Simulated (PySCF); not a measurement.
**Run report: SiH₄, frequency calculation**

SiH₄, computed with RKS PBE0-D4/def2-TZVP, density fitting (PySCF 2.14.0).

The geometry comes from this level: PBE0-D4/def2-TZVP.

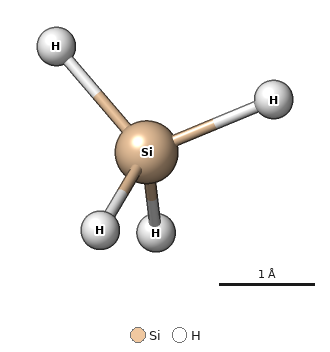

**Figure 1.** The input geometry (ball-and-stick view, seen at a tilt).

## The input
```python
import json, numpy as np
from pyscf import gto, scf, dft, mp, cc
EV, BOHR = 27.211386245988, 0.529177210903
mol = gto.M(atom="""
Si -0.921612 -0.467811 -0.948057
H -1.658305 -1.103094 -2.069827
H -1.517668 0.859747 -0.653475
H -1.014743 -1.330525 0.256732
H 0.504144 -0.297383 -1.325709
""", basis="def2-tzvp", charge=0, spin=0, max_memory=8670, verbose=0)
def mean_field(mol, dm=None):
    mf = dft.RKS(mol, xc="pbe0").density_fit()
    mf.conv_tol = 1e-9; mf.grids.level = 4
    mf.kernel(dm0=dm)
    if not mf.converged: mf = mf.newton().run(mf.mo_coeff, mf.mo_occ)
    assert mf.converged
    return mf
def d4(mol):
    from pyscf.dispersion.dftd4 import DFTD4Dispersion
    real = gto.M(atom=[(mol.atom_pure_symbol(i), mol.atom_coord(i)) for i in range(5)], unit='B', charge=mol.charge, spin=None, basis='def2-svp', verbose=0)
    r = DFTD4Dispersion(real, xc="pbe0", atm=True).get_dispersion(grad=True); return r["energy"], r["gradient"]
def energy_and_gradient(mol, dm=None):
    mf = mean_field(mol, dm); e, g = d4(mol)
    return mf, (mf.e_tot + e) * EV, (mf.nuc_grad_method().kernel()[:5] + g) * EV / BOHR
out = {}
from pyscf.hessian import thermo
mf = mean_field(mol); n = mol.natm; h = mf.Hessian().kernel(); x0 = mol.atom_coords()
for i in range(n):
    for a in range(3):
        g = []
        for s in (1, -1):
            x = x0.copy(); x[i, a] += s * 0.005; g.append(d4(mol.set_geom_(x, unit='B', inplace=False))[1])
        h[i, :, a, :] += (g[0] - g[1]) / 0.01
for i in range(n): h[i, i] -= h[i].sum(0)  # translational sum rule: the analytic Hessian lacks the grid's response
w = thermo.harmonic_analysis(mol, h, imaginary_freq=False)['freq_wavenumber']; r = w[w > 0] * 1.239842e-4; T = [298.15, 498.15, 698.15, 898.15]
print("Vibrations: " + " ".join(f"{a:.2f}" for a in w) + f" cm⁻¹, zero-point energy {r.sum() / 2:.6f} eV")
A = [r.sum() / 2 + 8.617333e-5 * t * np.log(1 - np.exp(-r / 8.617333e-5 / t)).sum() for t in T]
out.update(energy=(mf.e_tot + d4(mol)[0]) * EV, converged=True, hessian=(h.transpose(0, 2, 1, 3).reshape(3 * n, -1) * EV / BOHR**2).round(5).tolist(), temperatures=T, free_energy=A)
out['s2'] = mf.spin_square()[0]; out['nelec'] = mol.nelec
print(f"Total energy {out['energy']:.6f} eV, <S^2> {out['s2']:.4f}")
json.dump(out, open("out.json", "w"), default=float)
```

Launch command:
```bash
OMP_NUM_THREADS=4 python run.py
```

## Output
```
Vibrations: 906.42 906.48 906.50 968.24 968.26 2233.95 2243.51 2243.78 2243.81 cm⁻¹, zero-point energy 0.844392 eV
Total energy -7939.121162 eV, <S^2> 0.0000
```

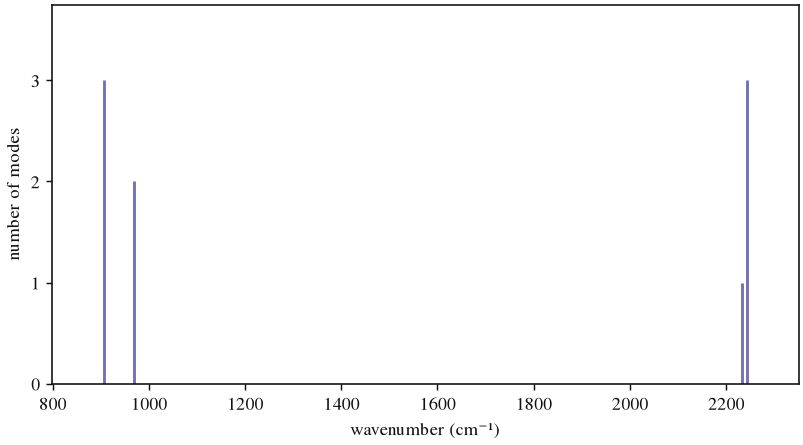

**Figure 2.** Harmonic vibrational wavenumbers from the force constants; neighbouring modes closer than 6 cm⁻¹ are counted in one stick. 9 modes from 906 to 2244 cm⁻¹, none imaginary.

## Summary

```csv
quantity,value
outcome,converged
total energy,−7939.1212 eV
hardware,"4 threads of Arm Neoverse V2, 23 GiB of memory available, shared host"
wall time,13 s (CPU time 42 s)
peak memory,0.84 GiB
```
